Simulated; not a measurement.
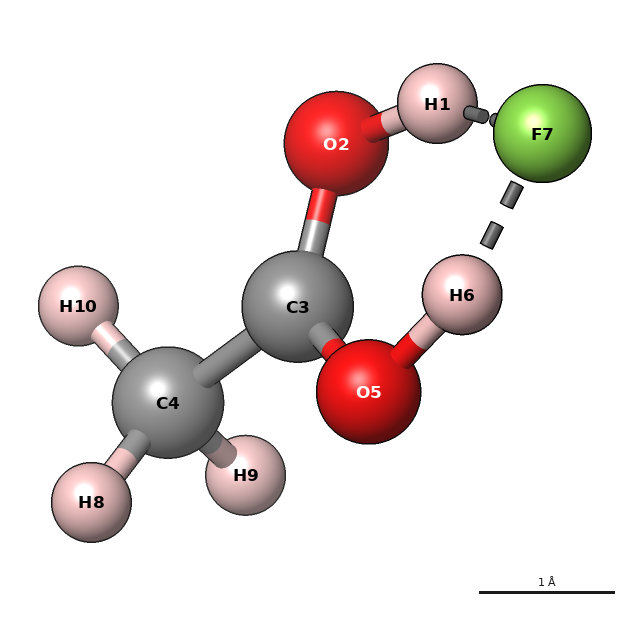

Source: calculation with the program.

Broken lines mark hydrogen bonds. Geometry: start.

Give donor, acceptor, H···A distance and D–H···A angle of each hydrogen bond.

| D–H···A | D–H (Å) | H···A (Å) | angle (°) | kind |
| --- | --- | --- | --- | --- |
| O2–H1···F7 | 1.11 | 1.34 | 154 | intermolecular |
| O5–H6···F7 | 1.11 | 1.34 | 154 | intermolecular |

Run time: the PBE0-D4/def2-SVP run behind this (10 atoms in its input) needed 44 s of wall time on 4 threads of Arm Neoverse V1. The host was shared, so the time is rough. The program was a development build.
